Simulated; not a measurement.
# Ga2AsP: the cell at several levels of theory

How does the equilibrium cell of an ordered 8-atom cell of Ga2AsP on the wurtzite lattice (Pmn2_1) depend on the functional? It is relaxed with PBE and r2SCAN. This is a trial cell built on a prototype, not taken from a measured structure, and it needn't be the compound's ground state.

The runs shown are made with an electronic-structure code. PAW datasets, plane waves, zero pressure. (Calculated; spin-unpolarised; the phase may be known or hypothetical.)

## (1) Starting point

This is the cell as the run starts from it, not yet at rest; its lengths are not the crystal's.

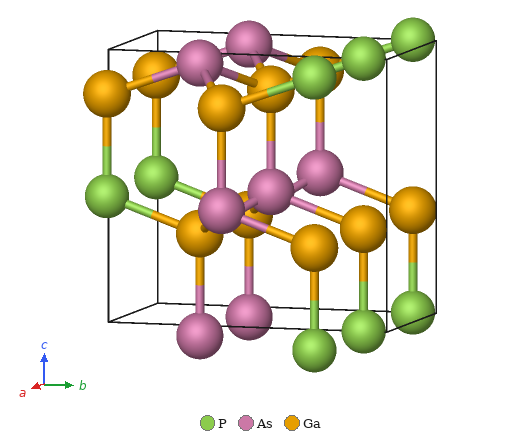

View slightly off an axis; phosphorus green, arsenic pink, gallium amber. 2×1×1 cells are drawn.

Coordinates:

```cif
data_structure
_symmetry_space_group_name_H-M 'Pmn2_1'
_symmetry_Int_Tables_number 31
_cell_length_a 3.7824
_cell_length_b 6.5513
_cell_length_c 6.1767
_cell_angle_alpha 90.000
_cell_angle_beta 90.000
_cell_angle_gamma 90.000
_cell_volume 153.06
loop_
_atom_site_label
_atom_site_type_symbol
_atom_site_symmetry_multiplicity
_atom_site_Wyckoff_symbol
_atom_site_fract_x
_atom_site_fract_y
_atom_site_fract_z
_atom_site_occupancy
P1 P 2 a 0.00000 0.91667 0.00000 1
As1 As 2 a 0.50000 0.41667 0.00000 1
Ga1 Ga 2 a 0.00000 0.91667 0.37500 1
Ga2 Ga 2 a 0.50000 0.41667 0.37500 1
```

## (2) PBE: cell and atoms

File input.yaml:

```yaml
crystal:
  lattice:
    - [3.7824204111, 0.0, 0.0]
    - [0.0, 6.5513443277, 0.0]
    - [0.0, 0.0, 6.1766925314]
  atoms:
    - { symbol: P, position: [0.0, 0.9166666667, 0.0] }
    - { symbol: As, position: [0.5, 0.4166666667, 0.0] }
    - { symbol: P, position: [0.5, 0.0833333333, 0.5] }
    - { symbol: As, position: [0.0, 0.5833333333, 0.5] }
    - { symbol: Ga, position: [0.0, 0.9166666667, 0.375] }
    - { symbol: Ga, position: [0.5, 0.4166666667, 0.375] }
    - { symbol: Ga, position: [0.5, 0.0833333333, 0.875] }
    - { symbol: Ga, position: [0.0, 0.5833333333, 0.875] }
kpoints:
  mp_grid: { grid: [6, 4, 4] }
hamiltonian:
  xc: pbe
scf:
  occupations: { method: fermi_dirac, width: 0.02 }
relax:
  f_tol: 0.005
  cell: {}
```

Command:

```sh
$ dft run input.yaml --threads 4 --pin off --max-ram 6451MiB --backend cpu --events-out ev --progress --plain --runs-dir out
```

What it wrote (excerpt; [...] marks lines left out):

```text
Warning: RAYON_NUM_THREADS=4 ignored (pool sized by the plan → 4); use --threads N
[...]
Pseudopotentials: kind: paw
Pseudopotential: P, paw, valence charge 5, recommended cutoff 420 eV (normal), P.paw
Pseudopotential: As, paw, valence charge 15, recommended cutoff 420 eV (normal), As.paw
Pseudopotential: Ga, paw, valence charge 13, recommended cutoff 420 eV (normal), Ga.paw
Functional definition: PBE
[...]
Crystal: 8 atoms, lattice volume = 153.058 Å³
Basis set: ecut = 420 eV, 3013 PW (Γ), exchange–correlation on 54×90×90 points (8 copies of the dense FFT grid, shifted against one another)
Bands: 56, of which v1, the nominal top of the filled ones, is band 46 counted from 1 (45 counted from 0)
Symmetry: 4 space group operations
Space group: Pmn21 (ITA 31), of the structure as read, at distance tolerance 5.3e-5 Å
k-points: 36 of 96 (time reversal used)
[...]
SCF iter   1: F=—  HF=-26357.591639 eV  |F-HF|=—  |Δ(HF+E_count)|=         —  Δρ=1.30e-3  dr2=3.57e-3  ethr=1.77e-3  ⟨swp⟩=7.2  Hψ=8920  notcnv=0  defer=2
[...]
relax step   1: F+E_penalty+E_count = -26357.58875173 eV  Δ(F+E_penalty+E_count) = +0.000e0 eV  max|allowed force component| = 8.157e-1 eV/Å  Δτ_max = 0.0000 Å  P = +14.683 GPa  Ω = 153.058 Å³  (7 SCF iters, dr2 threshold 1.00e-7 eV, accepted)
[...]
  atom   4  As    -0.00000000     0.00028704    -0.00025021
  atom   5  Ga     0.00000000    -0.00078389     0.00244328
  atom   6  Ga     0.00000000    -0.00038258    -0.00020286
  atom   7  Ga    -0.00000000     0.00078389     0.00244328
  atom   8  Ga    -0.00000000     0.00038258    -0.00020286
[...]
--- Stress (GPa, compression-positive) ---
        0.002127      -0.000000       0.000000
       -0.000000       0.000261       0.000000
        0.000000       0.000000       0.012184
  P = ⅓ Tr σ = 0.0049 GPa (0.049 kbar)
--- Relaxed structure (6 steps of the walk, 6 accepted, 2 SCFs on fresh bases) ---
  F+E_penalty+E_count = -26358.67621918 eV   max|allowed force component| = 2.443e-3 eV/Å   (the final SCF, on the basis selected at the relaxed cell)
  cell:  # Å, volume = 177.7017 Å³
    - [3.9663104432958294, -5.1749776468873184e-33, -3.268406934876201e-33]
    - [-8.963324212564163e-33, 6.865110901015842, 3.799312635825887e-17]
    - [-5.337308524716521e-33, 3.582041304551321e-17, 6.52615252575635]
  atoms:
    - { symbol: P, position: [-1.272948096102243e-35, 0.9205944390637737, -0.0018139252953050036] }
    - { symbol: As, position: [0.49999999999999994, 0.4137042060137804, 0.002537286475632607] }
    - { symbol: P, position: [0.49999999999999994, 0.07940556093622647, 0.49818607470469506] }
    - { symbol: As, position: [-1.2729480961022542e-35, 0.5862957939862197, 0.5025372864756326] }
    - { symbol: Ga, position: [3.818844288306831e-35, 0.9238648526863138, 0.36750547239209824] }
    - { symbol: Ga, position: [0.49999999999999994, 0.40844403694329123, 0.3817711664275742] }
    - { symbol: Ga, position: [0.49999999999999994, 0.0761351473136862, 0.867505472392098] }
    - { symbol: Ga, position: [-1.2729480961022542e-35, 0.5915559630567089, 0.8817711664275744] }
```

It took 65 s on 4 threads of Arm Neoverse V2, shared host; peak memory 0.65 GiB.

The path of the relaxation:

```tsv
step	energy change (meV/atom)	largest force (eV/Å)	pressure (GPa)	volume (Å³/atom)
1	0.0	0.8157	14.68	19.132
2	-125.2	0.1731	3.18	21.290
3	-134.1	0.0430	0.57	22.020
4	-134.7	0.0213	-0.02	22.200
5	-134.7	0.0040	0.00	22.195
6	-135.9	0.0038	0.06	22.195
7	-135.9	0.0024	0.00	22.213
8	-135.9	0.0024	0.00	22.213
```

Step 6 solves the same cell on a plane-wave basis chosen anew, so the energy can jump there without a move.

The table lists every geometry solved, with passes on a fresh basis, whose energies don't compare exactly with the rows above.

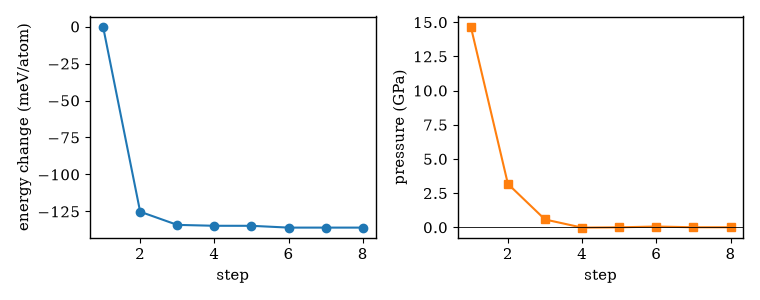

Energy (left) and pressure (right) by step.

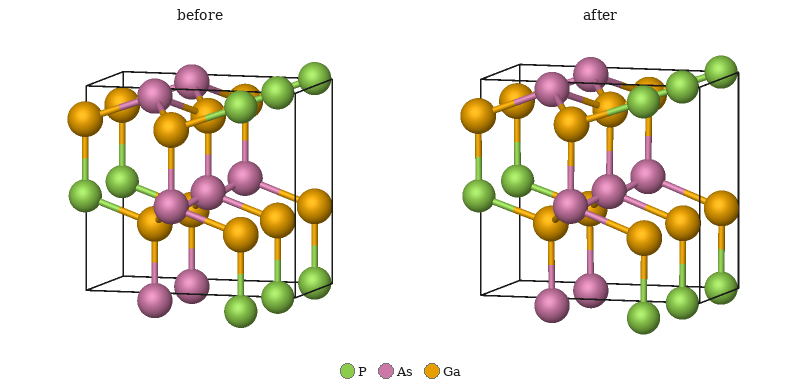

Before and after, at one scale.

|  | before | after | change |
| --- | --- | --- | --- |
| a (Å) | 3.782 | 3.966 | +4.86 % |
| b (Å) | 6.551 | 6.865 | +4.79 % |
| c (Å) | 6.177 | 6.526 | +5.66 % |
| volume (Å³/atom) | 19.132 | 22.213 | +16.10 % |
| shortest distance (Å) | 2.316 | 2.383 | +2.89 % |
| space group | Pmn2_1 | Pmn2_1 | same |

(Continued in part 2 of 2.)
